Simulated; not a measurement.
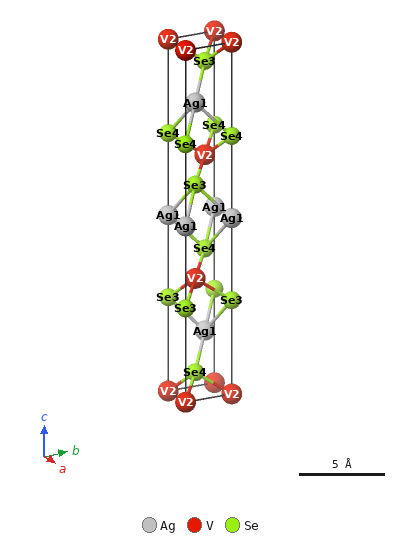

*The input geometry (ball-and-stick view of the cell 3 times as large as that of the calculation, set on its symmetry axes, seen slightly off an axis; atoms are numbered from 1 in the order of the input). An atom can appear more than once, as a periodic image.*

# VAgSe₂: single-point calculation (part 1 of 2)

The run: single-point calculation of VAgSe₂ (R-3m, 4 atoms in the cell). Method and program: DFT PBE+U, scalar-relativistic, plane waves, PAW, Ueff = 6 eV on V atom 2 d, spin-polarised.

The structure was built on a prototype by a generator; it need not be a known phase. It belongs to a series of runs on one base structure; here: random orbitals: harmonics, high filling. Figures and captions count atoms from 1; the log counts them from 0 in places.

What the program printed:
```
Warning: crystal.symmetry: narrowed to the stabiliser of the occupation matrices — unitary ops 12 → 4; lowered by the specified shell (site 1, l: d); largest admitted image defect 4.4e-16, smallest excluded 7.1e-1 — at a splitting's scale: the group the occupation matrices' own texture admits
basis.fft_grid_basis auto: the FFT boxes are laid along the combinations [[1, -1, 0], [0, 1, 0], [0, -1, 1]] of the cell's own vectors, 3.893, 7.415 and 3.893 Å long. The dense box has 27×50×27 points. Along the cell's own vectors, as sized, it would have 50×50×50, 3.43 times as many. Of the 12 symmetry operations that the crystal satisfies within crystal.symmetry.tolerance (time reversal apart; of a slab, those that keep its plane) the dense box along the cell's own vectors carries 12, and the one as laid loses 8 of those. basis.fft_grid_basis: typed keeps the cell's own vectors: state it where this run's energies or levels are differenced outside the engine with another run's, or held beside a run that keeps those vectors. Those combinations have planes normal to reciprocal vector 3, as the cell's own vectors have. Each planar average written beside output.write_density, output.write_potential has a row for each plane of the box: 27. The volumetric files lie along those combinations, not along the cell's own vectors: a cube or XSF file states them, and fields.json those of NumPy files.
Ag: projections on atomic orbitals take those of the free atom [Ar 3d10] 4s2 4p6 4d10 5s1, of charge +0.00 (hamiltonian.pseudopotentials.projection_atoms); the dataset's partial waves leave at most 1.2e-5 of an orbital's norm unspanned inside its sphere
V: projections on atomic orbitals take those of the free atom [Ne] 3s2 3p6 3d3 4s2, of charge +0.00 (hamiltonian.pseudopotentials.projection_atoms); the dataset's partial waves leave at most 5.8e-7 of an orbital's norm unspanned inside its sphere
Se: projections on atomic orbitals take those of the free atom [Ar] 3d10 4s2 4p4, of charge +0.00 (hamiltonian.pseudopotentials.projection_atoms); the dataset's partial waves leave at most 2.3e-6 of an orbital's norm unspanned inside its sphere
Engine: dft, aarch64-unknown-linux-gnu
Pseudopotentials: kind: paw
Pseudopotential: Ag, paw, valence charge 19, recommended cutoff 420 eV (normal), Ag.paw
Pseudopotential: V, paw, valence charge 13, recommended cutoff 420 eV (normal), V.paw
Pseudopotential: Se, paw, valence charge 16, recommended cutoff 420 eV (normal), Se.paw
Functional definition: PBE
  parameter kappa = 0.804
  parameter beta = 0.06672455060314922
  exchange = pbe_x(kappa = kappa, mu = beta*pi^2/3)
  correlation = pbe_c(beta = beta)
Crystal: 4 atoms, lattice volume = 92.751 Å³
Basis set: ecut = 420 eV, 1823 PW (Γ), FFT grids on a1−a2, a2, −a2+a3, exchange–correlation on 54×100×54 points (8 copies of the dense FFT grid, shifted against one another)
Bands: 40, of which v1, the nominal top of the filled ones, is band 32 counted from 1 (31 counted from 0)
Symmetry: 4 space group operations
k-points: 68 of 216
Non-local potential: Ag, projectors of the file, l = 0: 3, l = 1: 2, l = 2: 2, l = 3: 1
Non-local potential: V, projectors of the file, l = 0: 3, l = 1: 2, l = 2: 3, l = 3: 1
Non-local potential: Se, projectors of the file, l = 0: 2, l = 1: 2, l = 2: 3, l = 3: 1
PAW form: soft (Blöchl's): semilocal exchange-correlation on the pseudo side does not see the compensation charge
PAW one-centre angular grid: Ag, 590 points (default); XC on 64 Gauss nodes
PAW one-centre angular grid: V, 590 points (default); XC on 64 Gauss nodes
PAW one-centre angular grid: Se, 590 points (default); XC on 64 Gauss nodes
Initial density: superposition of atomic densities (chi_scale 0.1, normalization cell, long waves kept (reshape's long-wave potential 0.07 eV rms))
Starting moments: Σ|m| = 2 μB on 1 of 4 sites
Initial wavefunctions: pseudopotential atomic-orbital guess
Functional: x = pbe(κ = 0.804, μ = 0.2195149727645171), c = pbe(β = 0.06672455060314922)
SCF iter   1: F=—  HF=-21437.771548 eV  |F-HF|=—  |Δ(HF+E_count)|=         —  Δρ=6.53e-2 (↑6.53e-2 ↓2.42e-2)  dr2=1.34e1  dr2_m=5.51e-1  M=2.414 μB ∫|m|=2.969 μB  β_m=1.00  ethr=3.10e-3  ⟨swp⟩=5.7  Hψ=18613  notcnv=0  defer=2
preconditioner: auto → Kerker (q_TF=auto, 2.565 Å⁻¹)  [metal: Δε(μ)=0.002 eV  Ē_g=7.317 eV  σ=0.050 eV  W_gap=0.02  n_scr=28 (ndim 8)  ℏωp=20.4 eV  f_vac=0.017  D(μ)=5.16/eV (n_scr^D=42)]
spin=Collinear: Kerker preconditioning applied to the charge; magnetization (m = ρ↑ − ρ↓) channel mixes plain (no charge-response kernel on spin).
SCF iter   2: F=—  HF=-21437.188076 eV  |F-HF|=—  |Δ(HF+E_count)|=   5.83e-1  Δρ=3.29e-2 (↑3.29e-2 ↓1.48e-2)  dr2=1.39e0  dr2_m=2.38e-1  M=2.000 μB ∫|m|=2.418 μB  β_m=0.30  ethr=3.10e-3  ⟨swp⟩=3.0  Hψ=10069  notcnv=0  defer=285
preconditioner: auto → Resta (q_TF=auto, 2.565 Å⁻¹)  ε∞=7.6  [insulator: Δε(μ)=0.890 eV  Ē_g=7.971 eV  σ=0.050 eV  W_gap=1.00  n_scr=28 (ndim 8)  ℏωp=20.4 eV  f_vac=0.014  D(μ)=0.00/eV (n_scr^D=0)  ε∞_Penn≈7.6]
spin=Collinear: Resta preconditioning applied to the charge; magnetization (m = ρ↑ − ρ↓) channel mixes plain (no charge-response kernel on spin).
SCF iter   3: F=—  HF=-21437.158108 eV  |F-HF|=—  |Δ(HF+E_count)|=   3.00e-2  Δρ=2.17e-2 (↑2.17e-2 ↓1.13e-2)  dr2=7.55e-1  dr2_m=1.06e-1  M=2.000 μB ∫|m|=2.432 μB  β_m=0.30  ethr=2.17e-3  ⟨swp⟩=2.0  Hψ=6577  notcnv=0  defer=331
SCF iter   4: F=—  HF=-21437.098143 eV  |F-HF|=—  |Δ(HF+E_count)|=   6.00e-2  Δρ=9.22e-3 (↑5.01e-3 ↓9.22e-3)  dr2=5.22e-2  dr2_m=3.28e-2  M=2.000 μB ∫|m|=2.454 μB  β_m=1.00  ethr=1.18e-3  ⟨swp⟩=3.0  Hψ=8558  notcnv=0  defer=332
SCF iter   5: F=—  HF=-21437.145316 eV  |F-HF|=—  |Δ(HF+E_count)|=   4.72e-2  Δρ=3.37e-3 (↑3.37e-3 ↓1.72e-3)  dr2=1.64e-2  dr2_m=3.00e-3  M=2.000 μB ∫|m|=2.377 μB  β_m=0.30  ethr=8.15e-5  ⟨swp⟩=2.2  Hψ=11564  notcnv=0  defer=322
SCF iter   6: F=—  HF=-21437.161853 eV  |F-HF|=—  |Δ(HF+E_count)|=   1.65e-2  Δρ=3.04e-3 (↑3.04e-3 ↓8.61e-4)  dr2=1.25e-2  dr2_m=2.23e-3  M=2.000 μB ∫|m|=2.360 μB  β_m=0.30  ethr=2.56e-5  ⟨swp⟩=2.2  Hψ=7777  notcnv=0  defer=322
Mixer restart at iter 6: flushing history
spin-set hold released at iteration 6 (site moments contracting): the magnetisation degrees of freedom join the quasi-Newton model from the next iteration; the mixer history was flushed
SCF iter   7: F=—  HF=-21437.167668 eV  |F-HF|=—  |Δ(HF+E_count)|=   5.82e-3  Δρ=1.15e-3 (↑1.15e-3 ↓8.44e-4)  dr2=9.12e-4  dr2_m=6.89e-4  M=2.000 μB ∫|m|=2.365 μB  β_m=0.47  ethr=1.96e-5  ⟨swp⟩=2.0  Hψ=7711  notcnv=0  defer=322
SCF iter   8: F=—  HF=-21437.174766 eV  |F-HF|=—  |Δ(HF+E_count)|=   7.10e-3  Δρ=8.71e-4 (↑8.71e-4 ↓4.04e-4)  dr2=6.29e-4  dr2_m=2.98e-4  M=2.000 μB ∫|m|=2.349 μB  β_m=0.55  ethr=1.42e-6  ⟨swp⟩=2.0  Hψ=9887  notcnv=0  defer=322
SCF iter   9: F=—  HF=-21437.175970 eV  |F-HF|=—  |Δ(HF+E_count)|=   1.20e-3  Δρ=2.21e-4 (↑2.21e-4 ↓1.77e-4)  dr2=4.37e-5  dr2_m=2.70e-5  M=2.000 μB ∫|m|=2.340 μB  β_m=0.77  ethr=9.83e-7  ⟨swp⟩=2.0  Hψ=8237  notcnv=0  defer=322
SCF iter  10: F=—  HF=-21437.176035 eV  |F-HF|=—  |Δ(HF+E_count)|=   6.52e-5  Δρ=7.17e-5 (↑7.17e-5 ↓5.45e-5)  dr2=1.12e-5  dr2_m=1.19e-6  M=2.000 μB ∫|m|=2.335 μB  β_m=0.78  ethr=6.83e-8  ⟨swp⟩=2.0  Hψ=6948  notcnv=0  defer=322
SCF iter  11: F=—  HF=-21437.176040 eV  |F-HF|=—  |Δ(HF+E_count)|=   5.75e-6  Δρ=2.07e-5 (↑2.07e-5 ↓1.29e-5)  dr2=1.38e-6  dr2_m=1.01e-7  M=2.000 μB ∫|m|=2.334 μB  β_m=0.89  ethr=1.76e-8  ⟨swp⟩=2.0  Hψ=9196  notcnv=0  defer=322
SCF iter  12: F=—  HF=-21437.176041 eV  |F-HF|=—  |Δ(HF+E_count)|=   8.89e-7  Δρ=5.32e-6 (↑5.32e-6 ↓4.16e-6)  dr2=1.28e-7  dr2_m=5.81e-9  M=2.000 μB ∫|m|=2.334 μB  β_m=0.94  ethr=2.16e-9  ⟨swp⟩=2.0  Hψ=6667  notcnv=0  defer=322
SCF iter  13: F=—  HF=-21437.176041 eV  |F-HF|=—  |Δ(HF+E_count)|=   8.69e-8  Δρ=1.48e-6 (↑1.48e-6 ↓1.23e-6)  dr2=6.25e-9  dr2_m=4.48e-10  M=2.000 μB ∫|m|=2.334 μB  β_m=0.94  ethr=1.56e-10  ⟨swp⟩=13.8  Hψ=36687  notcnv=0
Mixer restart at iter 13: flushing history
SCF iter  14: F=—  HF=-21437.176520 eV  |F-HF|=—  |Δ(HF+E_count)|=         —  Δρ=1.30e-5 (↑1.30e-5 ↓4.16e-6)  dr2=4.55e-7  dr2_m=2.74e-8  M=2.000 μB ∫|m|=2.334 μB  β_m=0.94  ethr=9.76e-12  ⟨swp⟩=3.0  Hψ=9875  notcnv=0
SCF iter  15: F=—  HF=-21438.336663 eV  |F-HF|=—  |Δ(HF+E_count)|=    1.16e0  Δρ=2.66e-2 (↑2.66e-2 ↓7.47e-3)  dr2=1.73e0  dr2_m=8.82e-2  M=2.000 μB ∫|m|=2.785 μB  β_m=0.01  ethr=9.76e-12  ⟨swp⟩=6.2  Hψ=19299  notcnv=0  recentre
SCF iter  16: F=—  HF=-21437.192982 eV  |F-HF|=—  |Δ(HF+E_count)|=    1.14e0  Δρ=2.07e-4 (↑2.07e-4 ↓3.89e-5)  dr2=9.24e-5  dr2_m=6.86e-6  M=2.000 μB ∫|m|=2.339 μB  β_m=0.01  ethr=9.76e-12  ⟨swp⟩=6.0  Hψ=19849  notcnv=0
SCF iter  17: F=—  HF=-21437.198777 eV  |F-HF|=—  |Δ(HF+E_count)|=   5.79e-3  Δρ=3.32e-4 (↑3.32e-4 ↓1.95e-4)  dr2=3.60e-4  dr2_m=4.82e-6  M=2.000 μB ∫|m|=2.339 μB  β_m=0.01  ethr=9.76e-12  ⟨swp⟩=4.3  Hψ=16933  notcnv=0
SCF iter  18: F=—  HF=-21437.241735 eV  |F-HF|=—  |Δ(HF+E_count)|=   4.30e-2  Δρ=1.33e-3 (↑1.33e-3 ↓6.98e-4)  dr2=5.03e-3  dr2_m=9.85e-5  M=2.000 μB ∫|m|=2.348 μB  β_m=0.01  ethr=9.76e-12  ⟨swp⟩=5.0  Hψ=20914  notcnv=0
SCF iter  19: F=—  HF=-21437.293968 eV  |F-HF|=—  |Δ(HF+E_count)|=   5.22e-2  Δρ=1.56e-3 (↑1.56e-3 ↓9.06e-4)  dr2=6.19e-3  dr2_m=1.15e-4  M=2.000 μB ∫|m|=2.356 μB  β_m=0.00  ethr=9.76e-12  ⟨swp⟩=4.9  Hψ=19234  notcnv=0
SCF iter  20: F=—  HF=-21437.369082 eV  |F-HF|=—  |Δ(HF+E_count)|=   7.51e-2  Δρ=1.98e-3 (↑1.98e-3 ↓1.21e-3)  dr2=8.31e-3  dr2_m=2.03e-4  M=2.000 μB ∫|m|=2.369 μB  β_m=0.02  ethr=9.76e-12  ⟨swp⟩=5.0  Hψ=20760  notcnv=0  defer=5
SCF iter  21: F=—  HF=-21437.676835 eV  |F-HF|=—  |Δ(HF+E_count)|=   3.08e-1  Δρ=3.81e-3 (↑3.35e-3 ↓3.81e-3)  dr2=3.27e-2  dr2_m=2.05e-3  M=2.000 μB ∫|m|=2.339 μB  β_m=0.06  ethr=9.76e-12  ⟨swp⟩=6.1  Hψ=26550  notcnv=0  defer=92
SCF iter  22: F=—  HF=-21438.036770 eV  |F-HF|=—  |Δ(HF+E_count)|=   3.60e-1  Δρ=9.66e-3 (↑9.66e-3 ↓4.12e-3)  dr2=6.52e-2  dr2_m=1.94e-2  M=2.000 μB ∫|m|=2.411 μB  β_m=0.56  ethr=9.76e-12  ⟨swp⟩=6.0  Hψ=27511  notcnv=0  defer=321
SCF iter  23: F=—  HF=-21438.287457 eV  |F-HF|=—  |Δ(HF+E_count)|=   2.51e-1  Δρ=1.18e-2 (↑1.18e-2 ↓1.62e-3)  dr2=1.48e-1  dr2_m=3.44e-2  M=2.000 μB ∫|m|=2.631 μB  β_m=0.42  ethr=9.76e-12  ⟨swp⟩=6.0  Hψ=25407  notcnv=0  defer=319
SCF iter  24: F=—  HF=-21438.630150 eV  |F-HF|=—  |Δ(HF+E_count)|=   3.43e-1  Δρ=5.31e-3 (↑5.31e-3 ↓2.55e-3)  dr2=6.49e-3  dr2_m=8.83e-3  M=2.000 μB ∫|m|=2.958 μB  β_m=0.77  ethr=9.76e-12  ⟨swp⟩=6.1  Hψ=25875  notcnv=0  defer=317
SCF iter  25: F=—  HF=-21438.788482 eV  |F-HF|=—  |Δ(HF+E_count)|=   1.58e-1  Δρ=3.68e-3 (↑3.68e-3 ↓7.27e-4)  dr2=1.44e-2  dr2_m=2.57e-3  M=2.000 μB ∫|m|=3.104 μB  β_m=0.88  ethr=9.76e-12  ⟨swp⟩=6.0  Hψ=25037  notcnv=0  defer=304
SCF iter  26: F=—  HF=-21438.823601 eV  |F-HF|=—  |Δ(HF+E_count)|=   3.51e-2  Δρ=2.37e-3 (↑2.37e-3 ↓8.51e-4)  dr2=2.88e-3  dr2_m=1.28e-3  M=2.000 μB ∫|m|=3.109 μB  β_m=0.94  ethr=9.76e-12  ⟨swp⟩=5.3  Hψ=23562  notcnv=0  defer=298
SCF iter  27: F=—  HF=-21438.853048 eV  |F-HF|=—  |Δ(HF+E_count)|=   2.94e-2  Δρ=1.95e-3 (↑1.95e-3 ↓3.50e-4)  dr2=2.33e-3  dr2_m=9.23e-4  M=2.000 μB ∫|m|=3.126 μB  β_m=0.97  ethr=9.76e-12  ⟨swp⟩=5.6  Hψ=23646  notcnv=0  defer=298
SCF iter  28: F=—  HF=-21438.866884 eV  |F-HF|=—  |Δ(HF+E_count)|=   1.38e-2  Δρ=2.56e-3 (↑2.56e-3 ↓8.55e-4)  dr2=4.39e-3  dr2_m=2.25e-3  M=2.000 μB ∫|m|=3.160 μB  β_m=0.99  ethr=9.76e-12  ⟨swp⟩=6.0  Hψ=24746  notcnv=0  defer=297
SCF iter  29: F=—  HF=-21438.872884 eV  |F-HF|=—  |Δ(HF+E_count)|=   6.00e-3  Δρ=1.28e-3 (↑1.28e-3 ↓2.19e-4)  dr2=1.52e-3  dr2_m=4.19e-4  M=2.000 μB ∫|m|=3.153 μB  β_m=0.99  ethr=9.76e-12  ⟨swp⟩=5.0  Hψ=21184  notcnv=0  defer=296
SCF iter  30: F=—  HF=-21438.876291 eV  |F-HF|=—  |Δ(HF+E_count)|=   3.41e-3  Δρ=6.95e-4 (↑6.95e-4 ↓1.50e-4)  dr2=4.21e-4  dr2_m=1.02e-4  M=2.000 μB ∫|m|=3.152 μB  β_m=1.00  ethr=9.76e-12  ⟨swp⟩=5.4  Hψ=21312  notcnv=0  defer=295
SCF iter  31: F=—  HF=-21438.878218 eV  |F-HF|=—  |Δ(HF+E_count)|=   1.93e-3  Δρ=5.80e-4 (↑5.80e-4 ↓2.57e-4)  dr2=4.17e-4  dr2_m=6.11e-5  M=2.000 μB ∫|m|=3.159 μB  β_m=0.84  ethr=9.76e-12  ⟨swp⟩=5.4  Hψ=21761  notcnv=0  defer=295
SCF iter  32: F=—  HF=-21438.878304 eV  |F-HF|=—  |Δ(HF+E_count)|=   8.62e-5  Δρ=9.55e-5 (↑9.55e-5 ↓5.78e-5)  dr2=9.17e-6  dr2_m=1.90e-6  M=2.000 μB ∫|m|=3.160 μB  β_m=0.92  ethr=9.76e-12  ⟨swp⟩=4.9  Hψ=18852  notcnv=0  defer=295
SCF iter  33: F=—  HF=-21438.878348 eV  |F-HF|=—  |Δ(HF+E_count)|=   4.41e-5  Δρ=6.80e-5 (↑6.80e-5 ↓2.03e-5)  dr2=9.10e-6  dr2_m=6.67e-7  M=2.000 μB ∫|m|=3.161 μB  β_m=0.96  ethr=9.76e-12  ⟨swp⟩=4.0  Hψ=16491  notcnv=0  defer=295
SCF iter  34: F=—  HF=-21438.878353 eV  |F-HF|=—  |Δ(HF+E_count)|=   4.64e-6  Δρ=4.49e-5 (↑4.49e-5 ↓1.30e-5)  dr2=2.00e-6  dr2_m=3.98e-7  M=2.000 μB ∫|m|=3.161 μB  β_m=0.98  ethr=9.76e-12  ⟨swp⟩=3.5  Hψ=13954  notcnv=0  defer=295
SCF iter  35: F=—  HF=-21438.878359 eV  |F-HF|=—  |Δ(HF+E_count)|=   6.31e-6  Δρ=4.60e-5 (↑4.60e-5 ↓8.37e-6)  dr2=2.46e-6  dr2_m=3.54e-7  M=2.000 μB ∫|m|=3.162 μB  β_m=0.99  ethr=9.76e-12  ⟨swp⟩=3.0  Hψ=13434  notcnv=0  defer=295
SCF iter  36: F=—  HF=-21438.878366 eV  |F-HF|=—  |Δ(HF+E_count)|=   6.83e-6  Δρ=3.38e-5 (↑3.38e-5 ↓7.51e-6)  dr2=6.28e-7  dr2_m=2.21e-7  M=2.000 μB ∫|m|=3.162 μB  β_m=0.99  ethr=9.76e-12  ⟨swp⟩=3.1  Hψ=13738  notcnv=0  defer=295
SCF iter  37: F=—  HF=-21438.878377 eV  |F-HF|=—  |Δ(HF+E_count)|=   1.12e-5  Δρ=3.30e-5 (↑3.30e-5 ↓2.71e-6)  dr2=3.29e-7  dr2_m=2.26e-7  M=2.000 μB ∫|m|=3.162 μB  β_m=1.00  ethr=9.76e-12  ⟨swp⟩=3.2  Hψ=13779  notcnv=0  defer=295
SCF iter  38: F=—  HF=-21438.878372 eV  |F-HF|=—  |Δ(HF+E_count)|=   4.81e-6  Δρ=3.18e-5 (↑3.18e-5 ↓1.92e-6)  dr2=2.65e-7  dr2_m=2.12e-7  M=2.000 μB ∫|m|=3.162 μB  β_m=1.00  ethr=9.76e-12  ⟨swp⟩=3.0  Hψ=12487  notcnv=0  defer=295
SCF iter  39: F=—  HF=-21438.878365 eV  |F-HF|=—  |Δ(HF+E_count)|=   7.19e-6  Δρ=3.12e-5 (↑3.12e-5 ↓1.65e-6)  dr2=2.74e-7  dr2_m=2.05e-7  M=2.000 μB ∫|m|=3.162 μB  β_m=1.00  ethr=9.76e-12  ⟨swp⟩=3.1  Hψ=13574  notcnv=0  defer=295
SCF iter  40: F=—  HF=-21438.878356 eV  |F-HF|=—  |Δ(HF+E_count)|=   9.27e-6  Δρ=2.98e-5 (↑2.98e-5 ↓1.83e-6)  dr2=2.31e-7  dr2_m=1.85e-7  M=2.000 μB ∫|m|=3.162 μB  β_m=0.13  ethr=9.76e-12  ⟨swp⟩=3.1  Hψ=13610  notcnv=0  defer=295
SCF iter  41: F=—  HF=-21438.878350 eV  |F-HF|=—  |Δ(HF+E_count)|=   5.52e-6  Δρ=2.92e-5 (↑2.92e-5 ↓2.07e-6)  dr2=2.12e-7  dr2_m=1.76e-7  M=2.000 μB ∫|m|=3.162 μB  β_m=0.47  ethr=9.76e-12  ⟨swp⟩=3.0  Hψ=12462  notcnv=0  defer=295
SCF iter  42: F=—  HF=-21438.878333 eV  |F-HF|=—  |Δ(HF+E_count)|=   1.74e-5  Δρ=2.73e-5 (↑2.73e-5 ↓2.05e-6)  dr2=1.91e-7  dr2_m=1.53e-7  M=2.000 μB ∫|m|=3.162 μB  β_m=0.08  ethr=9.76e-12  ⟨swp⟩=3.5  Hψ=13953  notcnv=0  defer=295
SCF iter  43: F=—  HF=-21438.878322 eV  |F-HF|=—  |Δ(HF+E_count)|=   1.08e-5  Δρ=2.56e-5 (↑2.56e-5 ↓1.80e-6)  dr2=1.60e-7  dr2_m=1.37e-7  M=2.000 μB ∫|m|=3.162 μB  β_m=0.12  ethr=9.76e-12  ⟨swp⟩=3.2  Hψ=13746  notcnv=0  defer=295
```

Time and hardware: the run behind this (4 atoms in its input) took 3.4 min of wall time on 2 threads of Arm Neoverse N1, with a peak memory of 0.8 GiB. The command was `dft run input.yaml --threads 2 --pin off --max-ram 3072MiB --backend cpu --events-out ev --progress --plain --runs-dir out`. The host was shared, and the program was a development build.
